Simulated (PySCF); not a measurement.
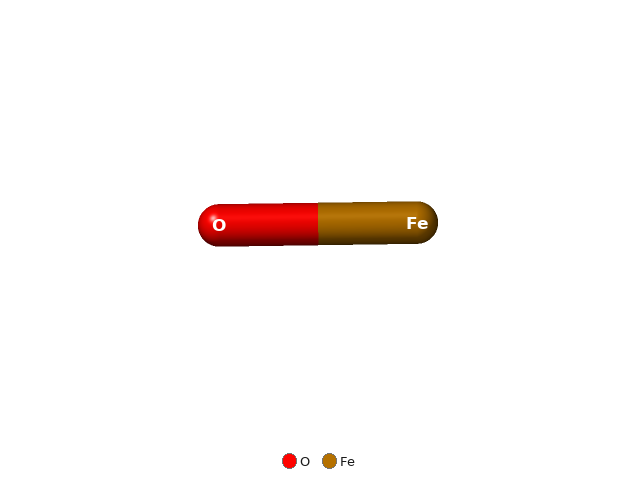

Charge 0, quintet. The geometry was computed by an optimisation with PBE0-D3(BJ)/def2-SVP. No frequency run is at hand to confirm it as a minimum. Other spin states may lie lower. Method: UKS BHandHLYP, IGLO-III on O, def2-TZVP-core on Fe, non-relativistic (PySCF 2.14.0).

### Estimate the ⟨S²⟩ of the determinant.

6.121.

### Give the isotropic g value at this level.

2.07089.

The run warned: orbitally degenerate or nearly so: second-order g, spin-orbit hyperfine and D do not apply.

The PySCF run behind this (2 atoms in its input) needed 40 s of wall time on one thread of Arm Neoverse V1, with a peak memory of 0.51 GiB. The host was shared with other jobs, which can slow a run.
